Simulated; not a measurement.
# Ti2C: properties of a relaxed candidate

This session takes a relaxed cell of Ti2C and sets out to compute bands, density of states and charges, tighten the relaxation, compute its phonons and get its elastic tensor.

Computed with an electronic-structure code (DFT PBE+D3(BJ), scalar-relativistic, plane waves, PAW, unless a step's input says otherwise).

1 further run of the same task is left out (set aside as unsound or not needed).

## 1. The structure to begin with

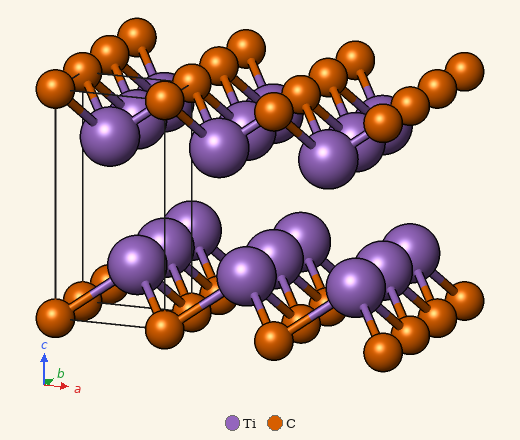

Start, viewed slightly off an axis; titanium purple, carbon orange. 3×3×1 cells are drawn. Atoms on the faces are drawn again on the opposite ones.

Coordinates:

```xyz
3
Lattice="3.0247 0.0000 0.0000 -1.5123 2.6194 0.0000 0.0000 0.0000 4.8384" Properties=species:S:1:pos:R:3 pbc="T T T"
Ti    0.0000    1.7463    3.6739
Ti    1.5123    0.8731    1.1645
C     0.0000    0.0000    0.0000
```

The cell was relaxed beforehand at this level, from a generated guess; it is a trial structure. At a tolerance of 0.05 Å it has space group P-3m1 (No. 164); it has 12.78 Å³/atom, an uncorrected energy of -0.62 eV/atom over the elements.

## 2. Bands, states and charges

Input file input.yaml:

```yaml
crystal:
  lattice:
    - [3.0246500002, 0.0, 0.0]
    - [-1.5123250001, 2.6194237377, 0.0]
    - [0.0, 0.0, 4.8383862367]
  atoms:
    - { symbol: Ti, position: [0.3333333333, 0.6666666667, 0.7593267159] }
    - { symbol: Ti, position: [0.6666666667, 0.3333333333, 0.2406732841] }
    - { symbol: C, position: [0.0, 0.0, 0.0] }
basis:
  ecutwfc: 420
kpoints:
  mp_grid: { grid: [18, 18, 10] }
  band_path:
    path:
      - [[0.0, 0.0, 0.0], [0.5, 0.0, 0.0], [0.33333333, 0.33333333, 0.0], [0.0, 0.0, 0.0], [0.0, 0.0, 0.5], [0.5, 0.0, 0.5], [0.33333333, 0.33333333, 0.5], [0.0, 0.0, 0.5]]
      - [[0.5, 0.0, 0.5], [0.5, 0.0, 0.0]]
      - [[0.33333333, 0.33333333, 0.5], [0.33333333, 0.33333333, 0.0]]
    npoints: 14
hamiltonian:
  xc: pbe
  dispersion: d3bj
scf:
  occupations: { method: gaussian, width: 0.1 }
  n_extra_bands: 7
output:
  forces: true
  stress: true
  eigenvalues: true
  populations: true
  dos: { projected: true, de: 0.02, nscf_kmesh: { grid: [22, 22, 12] } }
  bader: true
  write_density: true
  write_potential: true
  elf: true
  volumetric_format: npy
```

Run with:

```console
$ dft run input.yaml --threads 1 --pin off --max-ram 2048MiB --backend cpu --events-out ev --progress --plain --runs-dir out
```

What it wrote:

```text
Warning: RAYON_NUM_THREADS=1 ignored (pool sized by the plan → 1); use --threads N
scf.n_extra_bands = 7 over 14 filled bands (N_el = 28.0): the run solves 21 bands
Engine: dft, aarch64-unknown-linux-gnu
Pseudopotentials: kind: paw
Pseudopotential: Ti, paw, valence charge 12, recommended cutoff 420 eV (normal), Ti.paw
Pseudopotential: C, paw, valence charge 4, recommended cutoff 420 eV (normal), C.paw
Functional definition: PBE
  parameter kappa = 0.804
  parameter beta = 0.06672455060314922
  exchange = pbe_x(kappa = kappa, mu = beta*pi^2/3)
  correlation = pbe_c(beta = beta)
Crystal: 3 atoms, lattice volume = 38.334 Å³
Basis set: ecut = 420 eV, 725 PW (Γ), exchange–correlation on 48×48×72 points (8 copies of the dense FFT grid, shifted against one another)
Bands: 21, of which v1, the nominal top of the filled ones, is band 14 counted from 1 (13 counted from 0)
Symmetry: 12 space group operations
Space group: P-3m1 (ITA 164), of the structure as read, at distance tolerance 3.4e-5 Å
k-points: 330 of 3240
Non-local potential: Ti, projectors of the file, l = 0: 3, l = 1: 2, l = 2: 3, l = 3: 1
Non-local potential: C, projectors of the file, l = 0: 2, l = 1: 2, l = 2: 1
PAW form: soft (Blöchl's): semilocal exchange-correlation on the pseudo side does not see the compensation charge
PAW one-centre angular grid: Ti, 590 points (default); XC on 64 Gauss nodes
PAW one-centre angular grid: C, 110 points (default); XC on 64 Gauss nodes
Initial density: superposition of atomic densities (neutral atoms: chi_scale 0, normalization atom), corrected by the library's trained network
Initial wavefunctions: pseudopotential atomic-orbital guess
Functional: x = pbe(κ = 0.804, μ = 0.2195149727645171), c = pbe(β = 0.06672455060314922)
SCF iter   1: F=—  HF=-5253.542342 eV  |F-HF|=—  |Δ(HF+E_count)|=         —  Δρ=5.69e-3  dr2=1.31e-2  ethr=1.77e-3  ⟨swp⟩=4.4  Hψ=29421  notcnv=0  defer=3
preconditioner: auto → none  [metal: Δε(μ)=0.002 eV  Ē_g=6.355 eV  σ=0.100 eV  W_gap=0.01  n_scr=8 (ndim 8)  ℏωp=20.8 eV  f_vac=0.000  D(μ)=1.90/eV (n_scr^D=22)  sad-step TF]
SCF iter   2: F=—  HF=-5253.540529 eV  |F-HF|=—  |Δ(HF+E_count)|=   1.81e-3  Δρ=3.38e-3  dr2=5.72e-3  ethr=4.69e-5  ⟨swp⟩=1.0  Hψ=9570  notcnv=0  defer=3
SCF iter   3: F=—  HF=-5253.539745 eV  |F-HF|=—  |Δ(HF+E_count)|=   7.83e-4  Δρ=5.38e-4  dr2=2.54e-4  ethr=2.04e-5  ⟨swp⟩=2.0  Hψ=8425  notcnv=0  defer=3
SCF iter   4: F=—  HF=-5253.539704 eV  |F-HF|=—  |Δ(HF+E_count)|=   4.08e-5  Δρ=1.89e-4  dr2=3.30e-5  ethr=9.06e-7  ⟨swp⟩=2.0  Hψ=8695  notcnv=0  defer=3
SCF iter   5: F=—  HF=-5253.539703 eV  |F-HF|=—  |Δ(HF+E_count)|=   1.74e-6  Δρ=5.03e-5  dr2=8.66e-7  ethr=1.18e-7  ⟨swp⟩=2.3  Hψ=9482  notcnv=0  defer=3
SCF iter   6: F=-5253.539702 eV  HF=-5253.539702 eV  |F-HF|=1.28e-8  |Δ(HF+E_count)|=   5.81e-8  Δρ=1.29e-5  dr2=4.98e-8  ethr=3.57e-10  ⟨swp⟩=10.2  Hψ=40922  notcnv=0
SCF 1 converged in 6 iterations: F = -5253.539702 eV  dr2 = 4.98e-8
NSCF: frozen V_eff on 129 k-points
NSCF: frozen V_eff on 564 k-points
SCF converged after 6 iterations
Free energy (F): -5253.539702 eV
Harris-Foulkes:  -5253.539702 eV  (|F-HF|=1.28e-8)
Internal energy: -5253.529933 eV  (E = F + TS)
E sigma→0 (E₀):  -5253.534818 eV
Entropy (-TS):   -0.009769 eV (-3.256 meV/atom)
Fermi energy:    13.660699 eV
--- Per-component energies (eV) ---
  E_band       = -279.747101
  E_kinetic    = 637.387783
  E_local      = -1714.041704  (includes V_loc(G=0)·N_el)
  E_nonlocal   = 39.930083
  E_hartree    = 705.105589
  E_xc         = -245.553853
  E_vxc        = -306.929197  (∫ρ·V_xc dr)
  E_paw        = -2193.048259  (= ΣΔE_a)
  E_vpaw       = -346.310404  (= ΣTr[D̂ρ^β])
  E_aug_tail   = 0.000248  (compensation charges beyond the density's cutoff)
  E_ewald      = -2481.850671
  E_disp       = -1.459150  (pairwise vdW)
  E_smearing   = -0.009769  (= −TS)
  E_closure    = 0.000000  (closes the sum)
  Σ components = -5253.539702   (vs F -5253.539702, Δ=0.00e0)
--- Forces (eV/Å), atoms counted from 1 ---
  atom   1  Ti     0.00000000    -0.00000000     0.00546734
  atom   2  Ti    -0.00000000     0.00000000    -0.00546734
  atom   3  C     -0.00000000    -0.00000000     0.00000000
  max |Σ_I F_I| component: 1.18e-30 eV/Å
--- Stress (GPa, compression-positive) ---
       -0.006286       0.000000      -0.000000
        0.000000      -0.006286       0.000000
       -0.000000       0.000000      -0.026830
  P = ⅓ Tr σ = -0.0131 GPa (-0.131 kbar)
--- Band table (eV; the first three rows and the last of 330) ---
  k-point 0: bands = ["-42.8698", "-42.7684", "-19.4873", "-18.8991", "-18.8991", "-18.8979", "-18.8286", "-18.8286", "2.3310", "8.9130", "11.5296", "11.5296", "11.6226", "14.5686", "14.8783", "14.8783", "15.2099", "15.2099", "16.2266", "16.2266", "17.5334"]
  k-point 1: bands = ["-42.8677", "-42.7706", "-19.4747", "-18.9116", "-18.8975", "-18.8975", "-18.8302", "-18.8302", "2.3547", "8.8164", "11.5152", "11.5152", "11.7260", "14.5055", "14.8249", "14.8249", "15.2729", "15.2729", "16.2814", "16.2814", "17.6291"]
  k-point 2: bands = ["-42.8615", "-42.7769", "-19.4383", "-18.9507", "-18.8928", "-18.8928", "-18.8348", "-18.8348", "2.4182", "8.5826", "11.4787", "11.4787", "11.9900", "14.3344", "14.7017", "14.7017", "15.4477", "15.4477", "16.4008", "16.4008", "17.8766"]
  k-point 329: bands = ["-42.7576", "-42.7576", "-19.2947", "-19.2947", "-19.2021", "-19.1112", "-18.9468", "-18.9468", "4.0590", "9.7660", "9.7660", "10.8128", "13.5500", "13.5500", "13.6645", "15.1857", "15.9973", "15.9973", "17.7226", "17.7226", "19.0155"]
--- Löwdin populations: 3 sites ---
  site symbol       q [e]
     0     Ti     11.4727
     1     Ti     11.4727
     2      C      4.8393
  spilling = 0.007688 (of n_electrons = 28.000000)
--- Bader charges: 3 sites ---
  site symbol  charge [e]  shift [e]
     0     Ti      0.9834     0.0001
     1     Ti      0.9834     0.0001
     2      C     -1.9668     0.0002
  estimated error of the sums over rays = 4.7e-4 e
```

Run time: 44 s. Hardware: 1 thread of Arm Neoverse V2, shared host; peak memory 0.55 GiB.

Site by site:

| atom | Löwdin electrons | Bader charge (e) | Bader volume (Å³) |
| --- | --- | --- | --- |
| Ti1 | 11.47 | +0.98 | 12.9 |
| Ti2 | 11.47 | +0.98 | 12.9 |
| C3 | 4.84 | -1.97 | 12.6 |

The Löwdin counts miss 0.22 of the 28 electrons, which the atomic orbitals do not span, so they are no charges.

bands.tsv at the labelled points (eV, zero at the Fermi level; the bands nearest the Fermi level):

```tsv
point	band 11	band 12	band 13	band 14	band 15	band 16	band 17	band 18
Γ	-2.13	-2.13	-2.04	0.91	1.22	1.22	1.55	1.55
M	-2.81	-2.43	-1.68	-0.76	0.34	2.98	3.21	3.49
K	-3.78	-2.50	-1.04	-0.53	-0.53	2.91	2.99	2.99
Γ	-2.13	-2.13	-2.04	0.91	1.22	1.22	1.55	1.55
A	-2.27	-2.27	-0.84	0.04	0.79	0.79	2.38	2.38
L	-2.98	-2.21	-0.96	-0.47	0.10	1.94	2.59	3.17
H	-3.90	-2.85	-0.11	-0.11	0.00	1.52	2.34	2.34
A	-2.27	-2.27	-0.84	0.04	0.79	0.79	2.38	2.38
L	-2.98	-2.21	-0.96	-0.47	0.10	1.94	2.59	3.17
M	-2.81	-2.43	-1.68	-0.76	0.34	2.98	3.21	3.49
H	-3.90	-2.85	-0.11	-0.11	0.00	1.52	2.34	2.34
K	-3.78	-2.50	-1.04	-0.53	-0.53	2.91	2.99	2.99
```

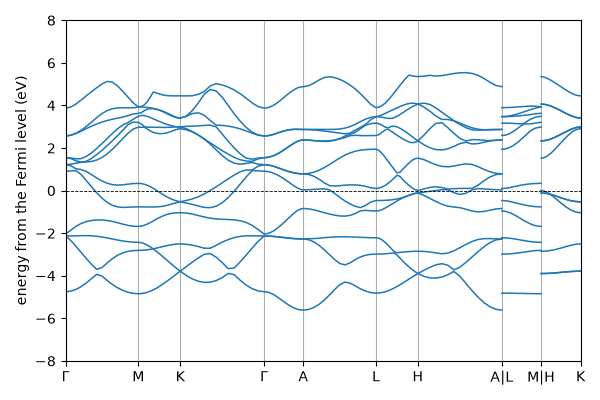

Bands along the path. Deeper bands lie below the window drawn.

Counts of states by energy window (eV from the Fermi level), total and by projection:

```csv
from,to,total,Ti 4s,Ti 3d,C 2p
-8,-7,0.00,0.00,0.00,0.00
-7,-6,0.00,0.00,0.00,0.00
-6,-5,0.08,0.03,0.01,0.03
-5,-4,1.80,0.29,0.56,0.84
-4,-3,1.56,0.12,0.57,0.79
-3,-2,2.56,0.03,1.15,1.32
-2,-1,1.30,0.23,0.87,0.10
-1,0,2.71,0.20,2.20,0.13
0,1,2.07,0.10,1.79,0.07
1,2,1.89,0.01,1.81,0.05
2,3,3.96,0.03,3.73,0.15
```

The solved bands begin to run out at 3.9 eV, so nothing above is shown.

Below -8 eV lie 18 or so more states.

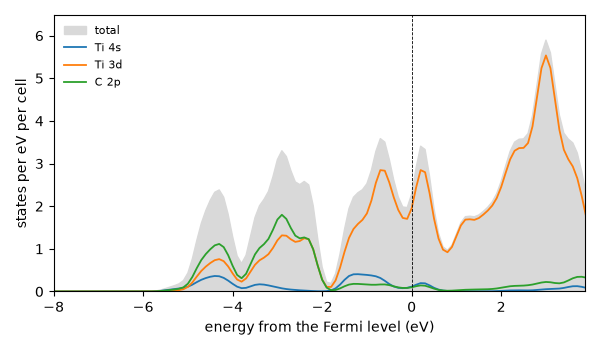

Total and projected density of states, smoothed over about 0.40 eV.

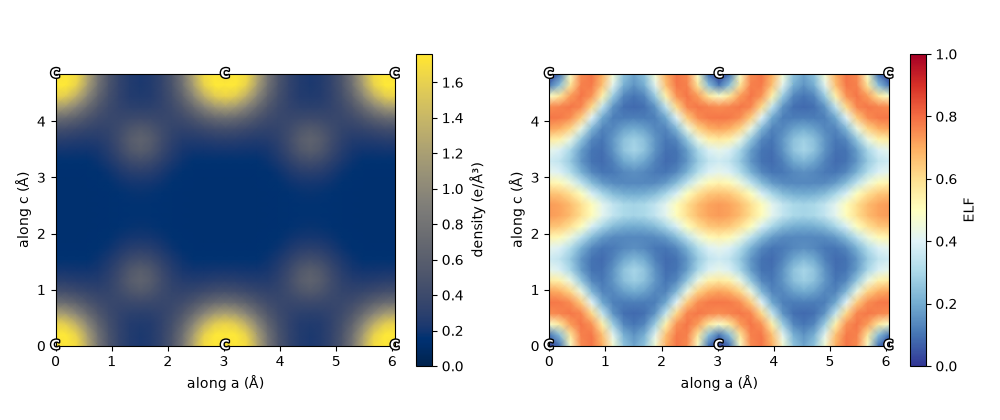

Density (left) and ELF (right) in a lattice plane of the grid's cell (edges 3.02 and 4.84 Å, at 0.000 of the third edge), which holds C. Only atoms in the plane are labelled. Both are smooth fields of the valence electrons: close to the nuclei they are not physical.

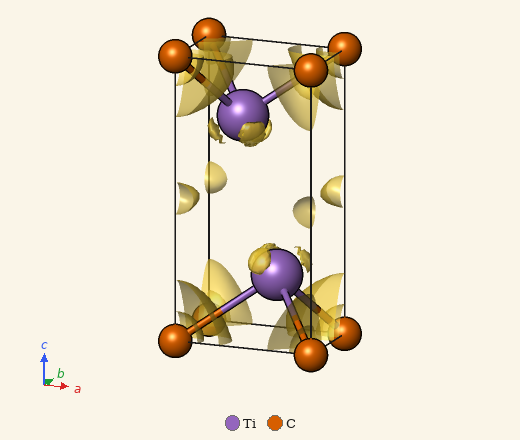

Surface of ELF = 0.67, drawn in one cell.

The highest ELF values outside the cores: 0.80 in the shell around C, 0.8 Å from C; 0.73 between the atoms, 2.1 Å from Ti.

## 3. Changing settings: mp_grid.shift [0.5, 0.5, 0.5], scf.algorithm direct_min

Input file input.yaml:

```yaml
crystal:
  lattice:
    - [3.0246500002, 0.0, 0.0]
    - [-1.5123250001, 2.6194237377, 0.0]
    - [0.0, 0.0, 4.8383862367]
  atoms:
    - { symbol: Ti, position: [0.3333333333, 0.6666666667, 0.7593267159] }
    - { symbol: Ti, position: [0.6666666667, 0.3333333333, 0.2406732841] }
    - { symbol: C, position: [0.0, 0.0, 0.0] }
basis:
  ecutwfc: 420
kpoints:
  mp_grid: { grid: [18, 18, 10], shift: [0.5, 0.5, 0.5] }
hamiltonian:
  xc: pbe
  dispersion: d3bj
scf:
  occupations: { method: gaussian, width: 0.1 }
  algorithm: direct_min
output:
  forces: true
  eigenvalues: true
  stress: true
```

Run with:

```console
$ dft run input.yaml --threads 1 --pin off --max-ram 2048MiB --backend cpu --events-out ev --progress --plain --runs-dir out
```

What it wrote, cut to the lines that bear on the results:

```text
Warning: crystal.symmetry: narrowed to the stabiliser of the k-point mesh — unitary ops 12 → 4; excluded 8 operations that carry a point of the 18×18×10 mesh (shift [0.5, 0.5, 0.5]) off the mesh (the run samples exactly the mesh kpoints.mp_grid names, as under crystal.symmetry.detect: [...]
Warning: RAYON_NUM_THREADS=1 ignored (pool sized by the plan → 1); use --threads N
[...]
Pseudopotentials: kind: paw
Pseudopotential: Ti, paw, valence charge 12, recommended cutoff 420 eV (normal), Ti.paw
Pseudopotential: C, paw, valence charge 4, recommended cutoff 420 eV (normal), C.paw
[...]
--- Forces (eV/Å), atoms counted from 1 ---
  atom   1  Ti     0.00032401    -0.00018707     0.00495812
  atom   2  Ti    -0.00032401     0.00018707    -0.00495812
  atom   3  C      0.00000000     0.00000000     0.00000000
[...]
--- Stress (GPa, compression-positive) ---
       -0.008937      -0.001524       0.013865
       -0.001524      -0.010696      -0.008005
        0.013865      -0.008005      -0.043653
  P = ⅓ Tr σ = -0.0211 GPa (-0.211 kbar)
--- Band table (eV; the first three rows and the last of 855) ---
  k-point 0: bands = ["-42.8677", "-42.7684", "-19.4803", "-18.9104", "-18.9026", "-18.9008", "-18.8374", "-18.8298", "2.3714", "8.9371", "11.2346", "11.5297", "11.8823", "14.5702", "14.7744", "14.8972", "15.1434", "15.2059"]
[...]
```

It took 1.7 min on 1 thread of Arm Neoverse V2, shared host; peak memory 1.4 GiB.

| run | ending | energy change | pressure (GPa) | gap (eV) | force (eV/Å) | cycles | time |
| --- | --- | --- | --- | --- | --- | --- | --- |
| step 2 | converged | 0 | 0.0 | 0.00 | 0.01 | 6 | 44 s |
| variant | converged | -0.2 meV/atom | 0.0 | 0.00 | 0.00 | 6 | 1.7 min |

Changing the k-point mesh and solver leaves the energy as it was (-0.2 meV/atom).

## 4. Relaxing to 0.001 eV/Å, on the response runs' mesh and smearing

Input file input.yaml:

```yaml
crystal:
  lattice:
    - [3.0246500002, 0.0, 0.0]
    - [-1.5123250001, 2.6194237377, 0.0]
    - [0.0, 0.0, 4.8383862367]
  atoms:
    - { symbol: Ti, position: [0.3333333333, 0.6666666667, 0.7593267159] }
    - { symbol: Ti, position: [0.6666666667, 0.3333333333, 0.2406732841] }
    - { symbol: C, position: [0.0, 0.0, 0.0] }
basis:
  ecutwfc: 420
kpoints:
  mp_grid: { grid: [18, 18, 10] }
hamiltonian:
  xc: pbe
  dispersion: d3bj
scf:
  occupations: { method: fermi_dirac, width: 0.15 }
output:
  forces: true
  stress: true
  eigenvalues: true
relax:
  adjacent_minimum: "off"
  f_tol: 0.001
  max_steps: 60
  cell: { stress_tol: 0.01 }
```

Run with:

```console
$ dft run input.yaml --threads 1 --pin off --max-ram 2048MiB --backend cpu --events-out ev --progress --plain --runs-dir out
```

What it wrote, cut to the lines that bear on the results:

```text
Warning: RAYON_NUM_THREADS=1 ignored (pool sized by the plan → 1); use --threads N
band count auto-derived: 19 (N_el = 28.0; filled up to band 14; 18 by the electrons, moments and atoms)
[...]
Pseudopotentials: kind: paw
Pseudopotential: Ti, paw, valence charge 12, recommended cutoff 420 eV (normal), Ti.paw
Pseudopotential: C, paw, valence charge 4, recommended cutoff 420 eV (normal), C.paw
Functional definition: PBE
[...]
Crystal: 3 atoms, lattice volume = 38.334 Å³
[...]
  cell:  # Å, volume = 38.4298 Å³
    - [3.025701925232642, 0.0, 9.214120071668973e-34]
    - [-1.512850962616321, 2.620334731530952, -1.2586722091419903e-33]
    - [2.947876397954815e-33, -7.369690994887042e-34, 4.847141737953553]
  atoms:
    - { symbol: Ti, position: [0.33333333333333337, 0.6666666666666667, 0.7592545465880316] }
    - { symbol: Ti, position: [0.6666666666666665, 0.33333333333333337, 0.2407454534119685] }
    - { symbol: C, position: [1.870263508898311e-35, -4.837839468788234e-35, -5.5285017972484835e-37] }
```

It took 74 s on 1 thread of Arm Neoverse V2, shared host; peak memory 0.5 GiB.

The steps of the relaxation:

| step | E - E(step 1) (eV/cell) | largest force component (eV/Å) | pressure (GPa) | volume (Å³) |
| --- | --- | --- | --- | --- |
| 1 | 0.0000 | 0.0376 | 0.51 | 38.33 |
| 2 | 0.0002 | 0.0299 | -0.14 | 38.51 |
| 3 | -0.0001 | 0.0111 | 0.04 | 38.43 |
| 4 | -0.0001 | 0.0027 | 0.00 | 38.43 |
| 5 | -0.0001 | 0.0000 | 0.00 | 38.43 |
| 6 | -0.0002 | 0.0000 | 0.00 | 38.43 |

Step 1 is the start. Step 6 repeats the geometry before it on a plane-wave basis chosen anew for that cell, so its energy need not be comparable with the rows above. Step 2 was tried and not accepted.

|  | before | after | change |
| --- | --- | --- | --- |
| a (Å) | 3.025 | 3.026 | 0.0 % |
| b (Å) | 3.025 | 3.026 | 0.0 % |
| c (Å) | 4.838 | 4.847 | +0.2 % |
| volume (Å³/atom) | 12.78 | 12.81 | +0.3 % |
| shortest distance (Å) | 2.099 | 2.101 | +0.1 % |
| space group (0.01 Å) | P-3m1 | P-3m1 | same |

The run keeps the 12 symmetry operations of the start, so it could not have lowered the symmetry.

## 5. Changed: scf.algorithm density_mixing, chi_scale 0.3

Changes to input.yaml since step 4:

```diff
@@ -18,6 +18,8 @@
   occupations: { method: fermi_dirac, width: 0.15 }
+  algorithm: density_mixing
+  initial_density: { chi_scale: 0.3 }
 output:
   forces: true
+  eigenvalues: true
   stress: true
-  eigenvalues: true
 relax:
```

Run with:

```console
$ dft run input.yaml --threads 1 --pin off --max-ram 2048MiB --backend cpu --events-out ev --progress --plain --runs-dir out
```

What it wrote, cut to the lines that bear on the results:

```text
Warning: RAYON_NUM_THREADS=1 ignored (pool sized by the plan → 1); use --threads N
band count auto-derived: 19 (N_el = 28.0; filled up to band 14; 18 by the electrons, moments and atoms)
[...]
Pseudopotentials: kind: paw
Pseudopotential: Ti, paw, valence charge 12, recommended cutoff 420 eV (normal), Ti.paw
Pseudopotential: C, paw, valence charge 4, recommended cutoff 420 eV (normal), C.paw
Functional definition: PBE
[...]
Crystal: 3 atoms, lattice volume = 38.334 Å³
[...]
  cell:  # Å, volume = 38.4299 Å³
    - [3.025702333303695, 2.772773399563553e-69, 0.0]
    - [-1.5128511666518476, 2.6203350849308507, -3.989831027792719e-34]
    - [2.947876397954815e-33, 3.684305725153853e-33, 4.847141329138528]
  atoms:
    - { symbol: Ti, position: [0.33333333333333337, 0.6666666666666667, 0.7592545284761018] }
    - { symbol: Ti, position: [0.6666666666666666, 0.33333333333333337, 0.24074547152389847] }
    - { symbol: C, position: [3.0142633906914755e-34, -6.484491952887654e-35, 7.469447590201612e-21] }
```

It took 80 s on 1 thread of Arm Neoverse V2, shared host; peak memory 0.48 GiB.

| run | ending | energy change | pressure (GPa) | gap (eV) | force (eV/Å) | cycles | time |
| --- | --- | --- | --- | --- | --- | --- | --- |
| step 4 | converged | 0 | 0.0 | 0.00 | 0.00 | 38 | 74 s |
| variant | converged | 0.0 meV/atom | 0.0 | 0.00 | 0.00 | 41 | 80 s |

Same state: the changed solver and start leaves the energy within 0.5 meV/atom. Cost: 41 SCF cycles against 38.

(Continued in part 2 of 3.)
